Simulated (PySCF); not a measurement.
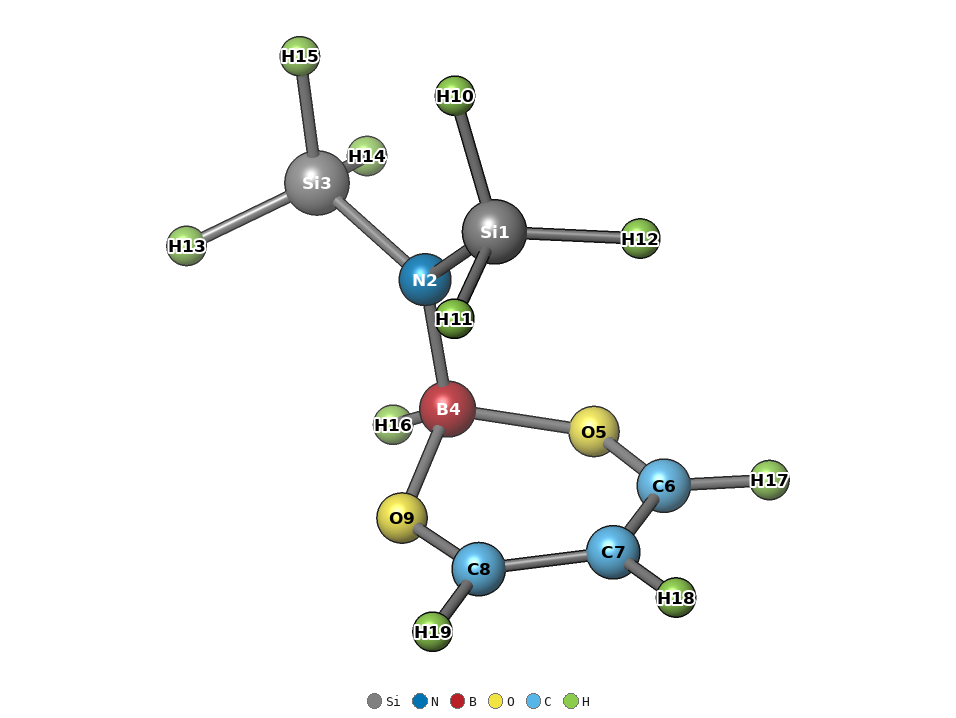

Distant atoms are faded towards the background colour. The geometry was computed by an optimisation with PBE0-D3(BJ)/def2-SVP. No frequency run is at hand to confirm it as a minimum.

What is the conformation of the ring B4–O5–C6–C7–C8–O9?

Answer. It is an envelope (sofa) (Cremer–Pople θ = 65°, folded into 0 to 90°). The Cremer–Pople amplitude Q is 0.28 Å.

Give the torsion angles round the ring, beginning with the bond from its second to its third atom.

Answer. 14°, 6°, −6°, −13°, 29°, −29°.

Timing: the PBE0-D3(BJ)/def2-SVP geometry optimisation behind this needed 7.4 min (wall time) on one thread of Intel Xeon at 2.5 GHz. Shared host.
